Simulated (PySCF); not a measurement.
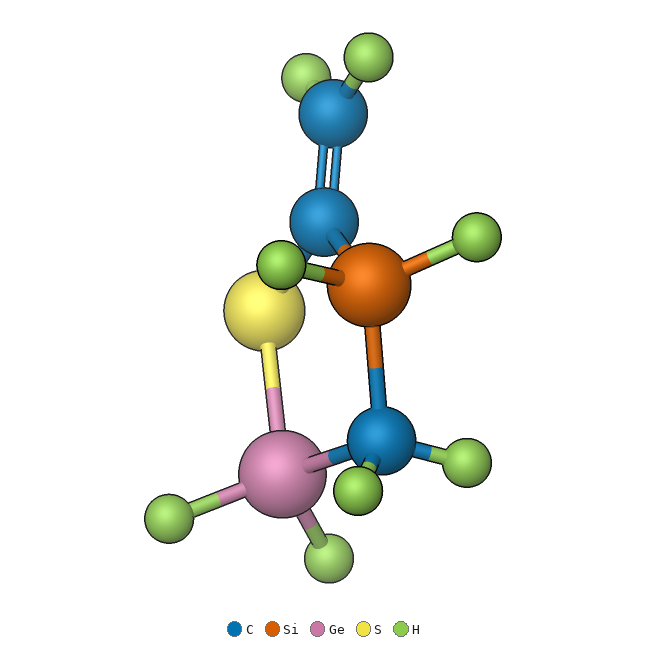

The computed structure is the end point of a GFN2-xTB optimisation. No frequency run is at hand to confirm it as a minimum. Method: PBE0/def2-SVPD, gas phase (PySCF 2.14.0). Excitations: vertical, linear response.

Estimate the HOMO–LUMO gap.

Answer. 5.86 eV.

Estimate the lowest vertical singlet excitation.

Answer. 5.05 eV.

Estimate the mean static polarisability.

Answer. 110.9 bohr³.

Estimate the dipole moment.

Answer. 1.91 D.

The geometry is semi-empirical. Around Ge, Si such bond lengths and angles can be off by a tenth of an ångström or more and by several degrees, and values that hang on the shape move with them.

The TDDFT PBE0/def2-SVPD run behind this (14 atoms in its input) took 80 s (wall time) on one thread of Intel Xeon at 2.5 GHz, with a peak memory of 0.81 GiB. The host was shared with other jobs.
